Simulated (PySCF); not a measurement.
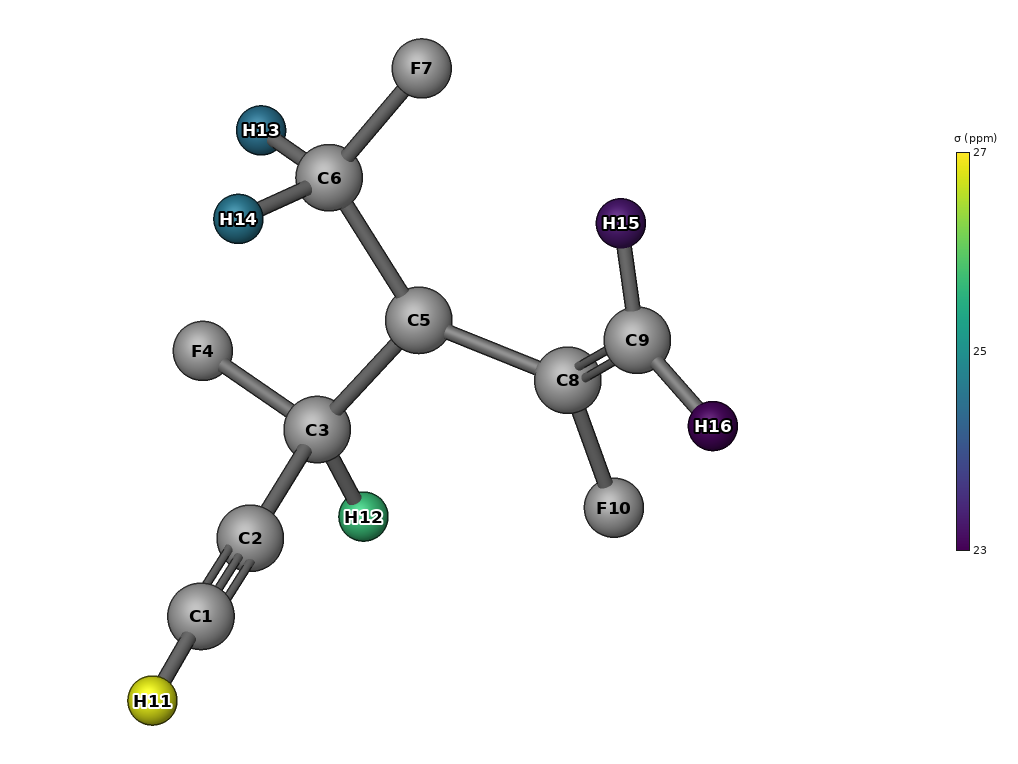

Atoms are coloured by their isotropic NMR shieldings (H only, the others grey). The species has charge +1 and is a spin singlet. Geometry: a frame of a GFN2-xTB molecular-dynamics simulation, not a minimum. Properties computed with GIAO PBE0/pcSseg-1 NMR shielding, non-relativistic, gas phase (PySCF 2.14.0).

List the isotropic NMR shieldings of the H atoms.

```tsv
atom	σ (ppm)
H11	26.78
H12	25.71
H13	24.48
H14	24.57
H15	23.26
H16	23.07
```

The PBE0/pcSseg-1 NMR shielding run behind this (16 atoms in its input) took 81 s (wall time) on one thread (processor not recorded).
